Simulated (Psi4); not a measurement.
**BHLYP/6-31G(d) (spherical functions) run of Si2H4F2 (SMILES F[SiH2][SiH2]F)**

What is the vertical singlet–triplet gap of Si2H4F2 at BHLYP/6-31G* (spherical functions)? 

Program for the calculation: Psi4 1.11.

2 further runs of the same task are left out: 2 set aside as unsound or not needed.

### 1 The molecule

Si2H4F2: 8 atoms, total charge 0, spin state singlet. As SMILES, `F[SiH2][SiH2]F`. Geometry: relaxed at PBE0-D4/def2-TZVP. This is one conformer, not always the lowest.

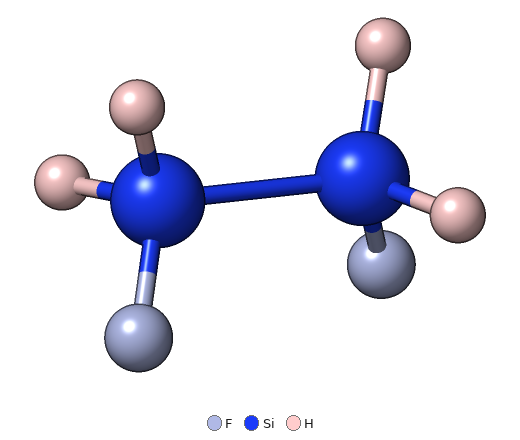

The structure, seen from a chosen angle (fluorine light blue, silicon blue, hydrogen pink).

### 2 The energy at BHLYP/6-31G(d) (spherical functions)

File f2h4si2.inp:

```
memory 2200 MB

molecule {
  F     -1.934800     1.205800    -0.274500
  Si    -0.357800     1.128100     0.012400
  Si     0.358600    -1.109600     0.044100
  F      0.281000    -1.742000    -1.428800
  H      0.340100     1.914200    -1.037000
  H     -0.099800     1.743700     1.341600
  H      1.774800    -1.164000     0.495400
  H     -0.477100    -1.941900     0.946800
  symmetry c1
}

set {
  basis 6-31G*
  puream true
  e_convergence 1e-09
  d_convergence 1e-08
  scf_type pk
  dft_radial_points 99
  dft_spherical_points 590
}

result, w = energy('bhhlyp', return_wfn=True)
oeprop(w, 'MAYER_INDICES', 'DIPOLE', 'LOWDIN_CHARGES')
```

The run is started by

```sh
$ psi4 -i f2h4si2.inp -o f2h4si2.out -n 1
```

f2h4si2.out:

```text
[...]
  Running in c1 symmetry.
[...]
  Nuclear repulsion =  221.605031983874795
[...]
  Multiplicity = 1
[...]
  Nalpha       = 25
  Nbeta        = 25
[...]
    Number of basis functions: 72
[...]
   @RKS iter   1:  -780.98958953527176   -7.29816e-01   6.23667e-03 DIIS/ADIIS
[...]
   @RKS iter  10:  -781.06028450503334   -6.82121e-13   5.84677e-09 DIIS
[...]
    Orbital Energies [Eh]
    ---------------------
    Doubly Occupied:
       1A    -67.179837     2A    -67.179816     3A    -25.300987
       4A    -25.300971     5A     -5.647595     6A     -5.647519
       7A     -3.912052     8A     -3.911984     9A     -3.909565
      10A     -3.909556    11A     -3.909510    12A     -3.908995
      13A     -1.338289    14A     -1.337722    15A     -0.668944
      16A     -0.625292    17A     -0.538006    18A     -0.535715
      19A     -0.535291    20A     -0.527942    21A     -0.527430
      22A     -0.497044    23A     -0.413927    24A     -0.408802
      25A     -0.348109
[...]
  @RKS Final Energy:  -781.06028450503334
   => Energetics <=
    Nuclear Repulsion Energy =            221.6050319838747953
    One-Electron Energy =               -1525.5199390700099684
    Two-Electron Energy =                 556.0152518479811761
    DFT Exchange-Correlation Energy =     -33.1606292668793259
    Empirical Dispersion Energy =           0.0000000000000000
    VV10 Nonlocal Energy =                  0.0000000000000000
    Total Energy =                       -781.0602845050333372
[...]
 Multipole Moments:
 ------------------------------------------------------------------------------------
     Multipole            Electronic (a.u.)      Nuclear  (a.u.)        Total (a.u.)
 ------------------------------------------------------------------------------------
 L = 1.  Multiply by 2.5417464519 to convert [e a0] to [Debye]
 Dipole X            :         -3.0579530            3.5828033            0.5248503
 Dipole Y            :         -1.0250356            1.2010570            0.1760214
 Dipole Z            :         -3.2519282            3.8103377            0.5584094
 Magnitude           :                                                    0.7863031
[...]
```

Run time: 14 s. Hardware: 1 thread of Intel Xeon Platinum 8259CL at 2.50GHz (Skylake/Cascade Lake), shared host; peak memory 0.99 GiB.

### 3 The triplet: energy and forces at UBHLYP/6-31G(d) (spherical functions)

File run.py:

```python
import psi4

psi4.set_memory(2200000000)
psi4.set_num_threads(1)
psi4.set_output_file('output.dat', False)

mol = psi4.geometry("""
0 3
F
Si 1 1.604767
Si 2 2.349795 1 110.37254
F 3 1.604801 2 110.37389 1 69.08474
H 2 1.485348 1 108.04679 3 122.43957
H 2 1.48738 5 109.31878 1 -117.38206
H 3 1.487365 4 108.06599 2 -119.37581
H 3 1.485256 7 109.31945 4 117.36461
symmetry c1
no_reorient
no_com
""")

psi4.set_options({
    'reference': 'uks',
    'puream': True,
    'e_convergence': 1e-09,
    'd_convergence': 1e-08,
    'scf_type': 'pk',
    'dft_radial_points': 99,
    'dft_spherical_points': 590,
    'maxiter': 100,
})

energy_value, wavefunction = psi4.gradient("bhhlyp/6-31G*", return_wfn=True)
psi4.oeprop(wavefunction, "LOWDIN_CHARGES", "WIBERG_LOWDIN_INDICES", "DIPOLE", title="BHHLYP")
print('gradient / Eh bohr^-1')
print(energy_value.np.round(6))
print(f'energy = {wavefunction.energy():.10f} Eh')
```

The run is started by

```sh
$ python run.py
```

output.dat:

```text
[...]
  Running in c1 symmetry.
[...]
  Nuclear repulsion =  221.605023149629432
[...]
  Multiplicity = 3
[...]
  Nalpha       = 26
  Nbeta        = 24
[...]
    Number of basis functions: 72
[...]
   @UKS iter   1:  -780.75859356753688   -4.98820e-01   6.29006e-03 ADIIS/DIIS
[...]
   @UKS iter  14:  -780.83691326792996   -1.13687e-12   6.44421e-09 DIIS
[...]
   @S^2 Observed:                2.003749253E+00
[...]
    Orbital Energies [Eh]
    ---------------------
    Alpha Occupied:
       1A    -67.220227     2A    -67.220202     3A    -25.318428
       4A    -25.318407     5A     -5.684127     6A     -5.684029
       7A     -3.951976     8A     -3.951307     9A     -3.947010
      10A     -3.946990    11A     -3.944188    12A     -3.944174
      13A     -1.356567    14A     -1.355931    15A     -0.712358
      16A     -0.646007    17A     -0.566521    18A     -0.558387
      19A     -0.555775    20A     -0.545515    21A     -0.542734
      22A     -0.517894    23A     -0.438525    24A     -0.433895
      25A     -0.409206    26A     -0.129310
    Alpha Virtual:
[...]
  @UKS Final Energy:  -780.83691326792996
   => Energetics <=
    Nuclear Repulsion Energy =            221.6050231496294316
    One-Electron Energy =               -1524.1927996482822891
    Two-Electron Energy =                 554.8568950884772448
    DFT Exchange-Correlation Energy =     -33.1060318577544308
    Empirical Dispersion Energy =           0.0000000000000000
    VV10 Nonlocal Energy =                  0.0000000000000000
    Total Energy =                       -780.8369132679299582
[...]
  -Total Gradient:
     Atom            X                  Y                   Z
    ------   -----------------  -----------------  -----------------
       1        0.007772258539     0.000364425717     0.002437915644
       2       -0.002893182843    -0.025023674013     0.001165459713
       3        0.008105430217     0.022362015638    -0.008331456762
       4       -0.005012734185    -0.001759257935    -0.006175567747
       5       -0.000251191615     0.014027526846    -0.007892394485
       6        0.004920733709     0.003934138507     0.013798278960
       7       -0.015116337514     0.001218311900     0.000084728637
       8        0.002463464350    -0.015117638412     0.004928721163
[...]
 Multipole Moments:
 ------------------------------------------------------------------------------------
     Multipole            Electronic (a.u.)      Nuclear  (a.u.)        Total (a.u.)
 ------------------------------------------------------------------------------------
 L = 1.  Multiply by 2.5417464519 to convert [e a0] to [Debye]
 Dipole X            :          2.5092976           -3.0426810           -0.5333834
 Dipole Y            :         -1.2689980            1.5388745            0.2698765
 Dipole Z            :         -3.4176790            4.1438687            0.7261897
 Magnitude           :                                                    0.9405757
[...]
```

On the terminal:

```text
gradient / Eh bohr^-1
[[ 7.7720e-03  3.6400e-04  2.4380e-03]
 [-2.8930e-03 -2.5024e-02  1.1650e-03]
 [ 8.1050e-03  2.2362e-02 -8.3310e-03]
 [-5.0130e-03 -1.7590e-03 -6.1760e-03]
 [-2.5100e-04  1.4028e-02 -7.8920e-03]
 [ 4.9210e-03  3.9340e-03  1.3798e-02]
 [-1.5116e-02  1.2180e-03  8.5000e-05]
 [ 2.4630e-03 -1.5118e-02  4.9290e-03]]
energy = -780.8369132679 Eh
```

Run time: 39 s. Hardware: 1 thread of Intel Xeon Platinum 8259CL at 2.50GHz (Skylake/Cascade Lake), shared host; peak memory 0.99 GiB.

### 4 Results

Level: BHLYP/6-31G* (spherical functions).

```
                                        quantity          value
                           singlet: total energy  -781.06028 Eh
                          singlet: dipole moment         2.00 D
                            singlet: HOMO energy       -9.47 eV
                            singlet: LUMO energy        0.35 eV
                          singlet: HOMO–LUMO gap        9.82 eV
                           triplet: total energy  -780.83691 Eh
                          triplet: dipole moment         2.39 D
     triplet: HOMO energy (highest over α and β)       -3.52 eV
                                   triplet: ⟨S²⟩          2.004
               triplet: largest force on an atom     1.297 eV/Å
vertical energy of the triplet above the singlet       6.078 eV
```

At this shape the triplet lies 6.08 eV (140 kcal/mol) above the singlet.
